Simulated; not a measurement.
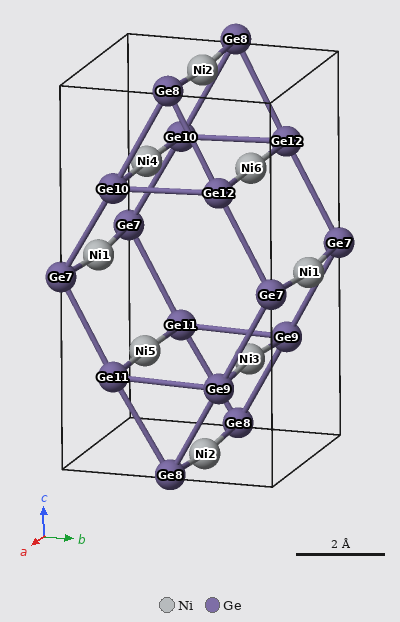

*The structure as given in the input (ball-and-stick view of the cell of the calculation, seen slightly off an axis; atoms are numbered from 1 in the order of the input). An atom can appear more than once, as a periodic image.*

# NiGe: geometry relaxation (part 1 of 2)

System: NiGe (P1, 12 atoms in the cell).
Method: DFT PBE, scalar-relativistic, plane waves, PAW.

The structure was made by a generator, so it may or may not be a known phase. The run did not end well. Figures and captions count atoms from 1; the log counts them from 0 in places.

### Input
```yaml
crystal:
  lattice:
    - [0.0569504571, 0.0376977886, 4.625222801]
    - [5.1474153718, 0.0547396589, 0.0662611351]
    - [0.0948118704, 9.1566096939, 0.0759693061]
  atoms:
    - { symbol: Ni, position: [0.4987046203, 0.0160660609, 0.4921380441] }
    - { symbol: Ni, position: [0.4869472359, 0.5122746599, -0.0048048259] }
    - { symbol: Ni, position: [0.5253726142, 0.7400537753, 0.2577962924] }
    - { symbol: Ni, position: [0.5046140521, 0.2495725343, 0.7474870819] }
    - { symbol: Ni, position: [0.4828412344, 0.2290918131, 0.2499558901] }
    - { symbol: Ni, position: [0.5093686923, 0.7471752619, 0.7528832115] }
    - { symbol: Ge, position: [-0.0016409097, -0.0011423881, 0.5013848624] }
    - { symbol: Ge, position: [-0.0228099836, 0.5065164599, 0.0062411052] }
    - { symbol: Ge, position: [8.25601e-05, 0.7477680477, 0.2443545333] }
    - { symbol: Ge, position: [0.0139701356, 0.2546873564, 0.745784049] }
    - { symbol: Ge, position: [0.0056933868, 0.2468731048, 0.2530437527] }
    - { symbol: Ge, position: [-0.0031436386, 0.751063314, 0.7537360034] }
basis:
  ecutwfc: 420
kpoints:
  mp_grid: { grid: [6, 4, 4] }
hamiltonian:
  xc: pbe
scf:
  occupations: { method: gaussian, width: 0.2 }
  lower_state_search: "off"
output:
  forces: true
  stress: true
  eigenvalues: true
relax:
  adjacent_minimum: "off"
  f_tol: 0.025
  max_steps: 60
  cell: { stress_tol: 0.25 }
```

Machine: 1 thread of Arm Neoverse V1, 24 GiB of memory available, shared host.

Command:
```bash
dft run input.yaml --threads 1 --pin off --max-ram 2560MiB --backend cpu --events-out ev --progress --plain --runs-dir out
```

### The program's output
```
Engine: dft, aarch64-unknown-linux-gnu
Pseudopotentials: kind: paw
Pseudopotential: Ni, paw, valence charge 18, recommended cutoff 420 eV (normal), Ni.paw
Pseudopotential: Ge, paw, valence charge 14, recommended cutoff 420 eV (normal), Ge.paw
Functional definition: PBE
  parameter kappa = 0.804
  parameter beta = 0.06672455060314922
  exchange = pbe_x(kappa = kappa, mu = beta*pi^2/3)
  correlation = pbe_c(beta = beta)
Crystal: 12 atoms, lattice volume = 217.927 Å³
Basis set: ecut = 420 eV, 4279 PW (Γ), exchange–correlation on 64×72×128 points (8 copies of the dense FFT grid, shifted against one another)
Bands: 116, of which v1, the nominal top of the filled ones, is band 96 counted from 1 (95 counted from 0)
Symmetry: 1 space group operations
Space group: P1 (ITA 1), of the structure as read, at distance tolerance 6.0e-5 Å
k-points: 52 of 96 (time reversal used)
Non-local potential: Ni, projectors of the file, l = 0: 3, l = 1: 2, l = 2: 3, l = 3: 1
Non-local potential: Ge, projectors of the file, l = 0: 2, l = 1: 2, l = 2: 3, l = 3: 1
PAW form: soft (Blöchl's): semilocal exchange-correlation on the pseudo side does not see the compensation charge
PAW one-centre angular grid: Ni, 590 points (default); XC on 64 Gauss nodes
PAW one-centre angular grid: Ge, 590 points (default); XC on 64 Gauss nodes
Initial density: superposition of atomic densities (neutral atoms: chi_scale 0, normalization atom), corrected by the library's trained network
Initial wavefunctions: pseudopotential atomic-orbital guess
Functional: x = pbe(κ = 0.804, μ = 0.2195149727645171), c = pbe(β = 0.06672455060314922)
SCF iter   1: F=—  HF=-60802.305233 eV  |F-HF|=—  |Δ(HF+E_count)|=         —  Δρ=8.69e-3  dr2=8.78e-2  ethr=1.77e-3  ⟨swp⟩=5.2  Hψ=20817  notcnv=0  defer=12
preconditioner: auto → LDOS  [metal: Δε(μ)=0.024 eV  Ē_g=15.620 eV  σ=0.200 eV  W_gap=0.07  n_scr=60 (ndim 8)  ℏωp=30.2 eV  f_vac=0.121  D(μ)=9.18/eV (n_scr^D=66)  β→1.0]
SCF iter   2: F=—  HF=-60802.303492 eV  |F-HF|=—  |Δ(HF+E_count)|=   1.74e-3  Δρ=5.17e-3  dr2=3.24e-2  ethr=4.57e-5  ⟨swp⟩=2.0  Hψ=10624  notcnv=0  defer=15
SCF iter   3: F=—  HF=-60802.305578 eV  |F-HF|=—  |Δ(HF+E_count)|=   2.09e-3  Δρ=6.13e-3  dr2=4.97e-2  ethr=1.69e-5  ⟨swp⟩=2.0  Hψ=10551  notcnv=0  defer=15
SCF iter   4: F=—  HF=-60802.299764 eV  |F-HF|=—  |Δ(HF+E_count)|=   5.81e-3  Δρ=1.62e-3  dr2=3.67e-3  ethr=1.69e-5  ⟨swp⟩=2.0  Hψ=6990  notcnv=0  defer=15
SCF iter   5: F=—  HF=-60802.299357 eV  |F-HF|=—  |Δ(HF+E_count)|=   4.07e-4  Δρ=2.96e-4  dr2=1.28e-4  ethr=1.91e-6  ⟨swp⟩=2.0  Hψ=6730  notcnv=0  defer=15
SCF iter   6: F=—  HF=-60802.299378 eV  |F-HF|=—  |Δ(HF+E_count)|=   2.04e-5  Δρ=5.29e-5  dr2=4.17e-6  ethr=6.68e-8  ⟨swp⟩=2.0  Hψ=7246  notcnv=0  defer=15
SCF iter   7: F=—  HF=-60802.299629 eV  |F-HF|=—  |Δ(HF+E_count)|=   2.51e-4  Δρ=1.63e-5  dr2=4.16e-7  ethr=2.17e-9  ⟨swp⟩=2.0  Hψ=9090  notcnv=0  defer=15
SCF iter   8: F=-60802.299629 eV  HF=-60802.299629 eV  |F-HF|=3.57e-8  |Δ(HF+E_count)|=   2.11e-7  Δρ=7.00e-6  dr2=7.46e-8  ethr=5.21e-11  ⟨swp⟩=8.8  Hψ=27189  notcnv=0
SCF 1 converged in 8 iterations: F = -60802.299629 eV  dr2 = 7.46e-8
  greatest PAW one-centre occupation: 1.001 electrons in one spin orbital (limit 2), on the Ni atom at site 2 (counted from 0), in its partial waves of l = 1
relax step   1: F+E_penalty+E_count = -60802.29962922 eV  Δ(F+E_penalty+E_count) = +0.000e0 eV  max|allowed force component| = 1.388e0 eV/Å  Δτ_max = 0.0000 Å  P = +0.845 GPa  Ω = 217.927 Å³  (8 SCF iters, dr2 threshold 1.00e-7 eV, accepted)
Crystal: 12 atoms, lattice volume = 219.338 Å³
Basis set: ecut = 420 eV, 4295 PW (Γ), exchange–correlation on 64×72×128 points (8 copies of the dense FFT grid, shifted against one another)
Initial density: handed on by an earlier stage of this run
Initial wavefunctions: those handed on with the density
iter 1 solved again at ethr=2.40e-4 eV; its pass at ethr=3.10e-3 eV (dr2=4.60e-1 eV) is discarded
SCF iter   1: F=—  HF=-60802.802338 eV  |F-HF|=—  |Δ(HF+E_count)|=         —  Δρ=1.95e-2  dr2=4.61e-1  ethr=2.40e-4  ⟨swp⟩=1.2  Hψ=25913  notcnv=0
preconditioner: auto → LDOS  [metal: Δε(μ)=0.006 eV  Ē_g=15.597 eV  σ=0.200 eV  W_gap=0.02  n_scr=60 (ndim 8)  ℏωp=30.1 eV  f_vac=0.125  D(μ)=8.94/eV (n_scr^D=64)  β→1.0]
SCF iter   2: F=—  HF=-60802.815269 eV  |F-HF|=—  |Δ(HF+E_count)|=   1.29e-2  Δρ=1.01e-2  dr2=2.23e-1  ethr=2.40e-4  ⟨swp⟩=2.0  Hψ=11857  notcnv=0
SCF iter   3: F=—  HF=-60802.762336 eV  |F-HF|=—  |Δ(HF+E_count)|=   5.29e-2  Δρ=5.04e-3  dr2=3.99e-2  ethr=1.16e-4  ⟨swp⟩=2.0  Hψ=11652  notcnv=0  defer=4
SCF iter   4: F=—  HF=-60802.758935 eV  |F-HF|=—  |Δ(HF+E_count)|=   3.40e-3  Δρ=1.28e-3  dr2=3.34e-3  ethr=2.08e-5  ⟨swp⟩=2.0  Hψ=11145  notcnv=0  defer=4
SCF iter   5: F=—  HF=-60802.758604 eV  |F-HF|=—  |Δ(HF+E_count)|=   3.31e-4  Δρ=4.09e-4  dr2=2.99e-4  ethr=1.74e-6  ⟨swp⟩=2.0  Hψ=7780  notcnv=0  defer=4
SCF iter   6: F=—  HF=-60802.758890 eV  |F-HF|=—  |Δ(HF+E_count)|=   2.86e-4  Δρ=2.39e-4  dr2=9.44e-5  ethr=1.56e-7  ⟨swp⟩=2.3  Hψ=8318  notcnv=0  defer=4
SCF iter   7: F=—  HF=-60802.758897 eV  |F-HF|=—  |Δ(HF+E_count)|=   7.18e-6  Δρ=8.45e-5  dr2=1.21e-5  ethr=4.92e-8  ⟨swp⟩=1.8  Hψ=6398  notcnv=0  defer=4
SCF iter   8: F=—  HF=-60802.758899 eV  |F-HF|=—  |Δ(HF+E_count)|=   2.28e-6  Δρ=3.81e-5  dr2=2.77e-6  ethr=6.28e-9  ⟨swp⟩=1.2  Hψ=5795  notcnv=0  defer=4
SCF iter   9: F=-60802.758899 eV  HF=-60802.758900 eV  |F-HF|=2.09e-7  |Δ(HF+E_count)|=   3.48e-7  Δρ=1.42e-5  dr2=3.34e-7  ethr=6.25e-10  ⟨swp⟩=6.4  Hψ=26207  notcnv=0
SCF 2 converged in 9 iterations: F = -60802.758899 eV  dr2 = 3.34e-7
  greatest PAW one-centre occupation: 1.001 electrons in one spin orbital (limit 2), on the Ni atom at site 4 (counted from 0), in its partial waves of l = 1
relax step   2: F+E_penalty+E_count = -60802.75889941 eV  Δ(F+E_penalty+E_count) = -4.593e-1 eV  max|allowed force component| = 1.152e0 eV/Å  Δτ_max = 0.1503 Å  P = -0.172 GPa  Ω = 219.338 Å³  energy of the carried Pulay correction = -3.160e-4 eV  (9 SCF iters, dr2 threshold 1.20e-6 eV, accepted)
Crystal: 12 atoms, lattice volume = 217.620 Å³
Basis set: ecut = 420 eV, 4249 PW (Γ), exchange–correlation on 64×72×128 points (8 copies of the dense FFT grid, shifted against one another)
iter 1 solved again at ethr=4.15e-4 eV; its pass at ethr=3.10e-3 eV (dr2=7.96e-1 eV) is discarded
SCF iter   1: F=—  HF=-60803.491424 eV  |F-HF|=—  |Δ(HF+E_count)|=         —  Δρ=2.58e-2  dr2=7.93e-1  ethr=4.15e-4  ⟨swp⟩=1.1  Hψ=26618  notcnv=0
preconditioner: auto → LDOS  [metal: Δε(μ)=0.006 eV  Ē_g=15.648 eV  σ=0.200 eV  W_gap=0.02  n_scr=60 (ndim 8)  ℏωp=30.2 eV  f_vac=0.122  D(μ)=8.20/eV (n_scr^D=60)  β→1.0]
SCF iter   2: F=—  HF=-60803.510904 eV  |F-HF|=—  |Δ(HF+E_count)|=   1.95e-2  Δρ=1.61e-2  dr2=4.66e-1  ethr=4.13e-4  ⟨swp⟩=2.4  Hψ=11930  notcnv=0
SCF iter   3: F=—  HF=-60803.424223 eV  |F-HF|=—  |Δ(HF+E_count)|=   8.67e-2  Δρ=7.58e-3  dr2=8.28e-2  ethr=2.42e-4  ⟨swp⟩=2.0  Hψ=12153  notcnv=0  defer=358
SCF iter   4: F=—  HF=-60803.415924 eV  |F-HF|=—  |Δ(HF+E_count)|=   8.30e-3  Δρ=1.62e-3  dr2=5.39e-3  ethr=4.31e-5  ⟨swp⟩=2.0  Hψ=7736  notcnv=0  defer=358
SCF iter   5: F=—  HF=-60803.415501 eV  |F-HF|=—  |Δ(HF+E_count)|=   4.23e-4  Δρ=4.02e-4  dr2=2.65e-4  ethr=2.81e-6  ⟨swp⟩=2.0  Hψ=10116  notcnv=0  defer=358
SCF iter   6: F=—  HF=-60803.415829 eV  |F-HF|=—  |Δ(HF+E_count)|=   3.28e-4  Δρ=3.24e-4  dr2=1.64e-4  ethr=1.38e-7  ⟨swp⟩=2.0  Hψ=10477  notcnv=0  defer=358
```

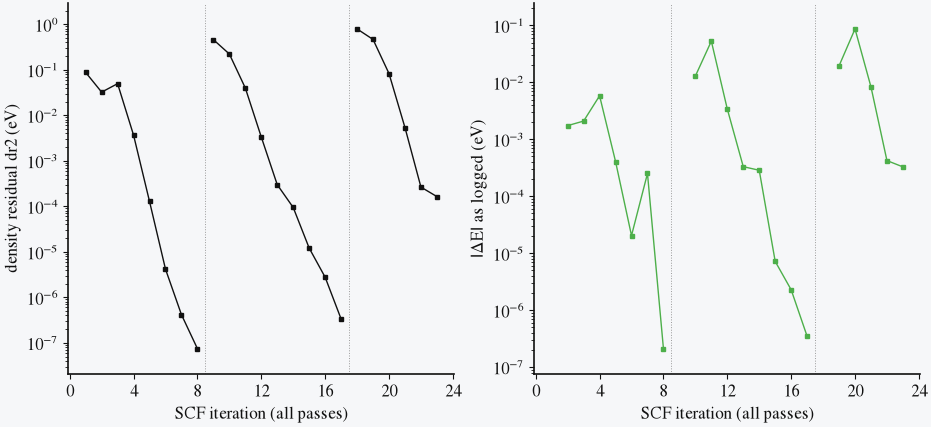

*Convergence of the self-consistent field: density residual dr2 and size of the energy change against the SCF iteration. Dotted lines part the SCF passes that the log prints in full.*

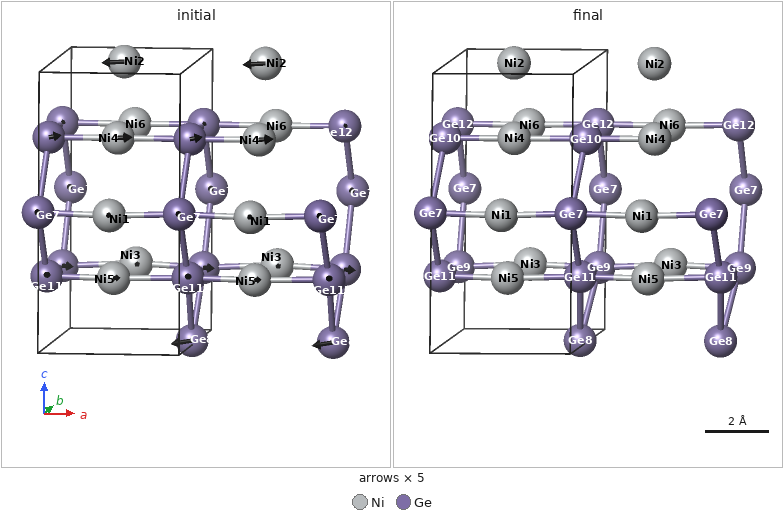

*Before (left) and after (right) the relaxation, at one scale (ball-and-stick view of the cell of the calculation, repeated 2 × 1 × 1, seen slightly off an axis). The black arrows give the displacements (without the part carried along by the change of the cell), magnified 5 times.*

The run was cut off at its time limit before the relaxation converged, so the last structure is only a point on the way. Over 1 geometry step the energy falls by 38.3 meV per atom. The largest force component goes from 1.4 to 1.2 eV/Å. The pressure goes from 0.84 to −0.17 GPa. Ni2 moves most relative to the cell: 0.15 Å. By element the largest moves are Ni 0.15 Å, Ge 0.14 Å. Cell: a 4.626 → 4.598 Å (−0.6 %), b 5.148 → 5.234 Å (+1.7 %), c 9.157 → 9.126 Å (−0.3 %), α 88.8° → 89.6°, β 89.1° → 88.2°, γ 88.6° → 87.6°. Volume +0.6 %. Distances before and after: Ni3–Ge9 2.434 → 2.368 Å, Ge8–Ge9 2.537 → 2.598 Å, Ni5–Ge11 2.423 → 2.366 Å, Ge8–Ge10 2.739 → 2.688 Å. Among the angles that change: Ge9–Ge8–Ge10 173.9° → 164.6°, Ge7–Ge10–Ge8 174.5° → 167.8°, Ge7–Ge9–Ge8 177.3° → 170.6°. The space group stays P1 (No. 1). (Atoms are counted from 1 in the order of the input.)

```
Step cancelled. What follows is not a result of the run: it is the report of the last solve that finished, which converged after 9 SCF iterations.
Free energy (F): -60802.758899 eV
Harris-Foulkes:  -60802.758900 eV  (|F-HF|=2.09e-7)
Internal energy: -60802.575924 eV  (E = F + TS)
E sigma→0 (E₀):  -60802.667412 eV
Entropy (-TS):   -0.182976 eV (-15.248 meV/atom)
Fermi energy:    9.996792 eV
--- Per-component energies (eV) ---
  E_band       = -3290.777992
  E_kinetic    = 2366.682403
  E_local      = -43083.091325  (includes V_loc(G=0)·N_el)
  E_nonlocal   = 6352.169725
  E_hartree    = 18588.989366
  E_xc         = -954.637616
  E_vxc        = -1032.799689  (∫ρ·V_xc dr)
  E_paw        = -21920.391059  (= ΣΔE_a)
  E_vpaw       = -5071.685065  (= ΣTr[D̂ρ^β])
  E_aug_tail   = 0.005356  (compensation charges beyond the density's cutoff)
  E_ewald      = -22152.302774
  E_smearing   = -0.182976  (= −TS)
  E_closure    = 0.000000  (closes the sum)
  Σ components = -60802.758899   (vs F -60802.758899, Δ=0.00e0)
```

Timing: the PBE cell relaxation behind this (12 atoms in its input) was stopped at its time limit after 9.2 min of wall time on one thread of Arm Neoverse V1. The machine was shared, so the time is rough. The program was a development build.
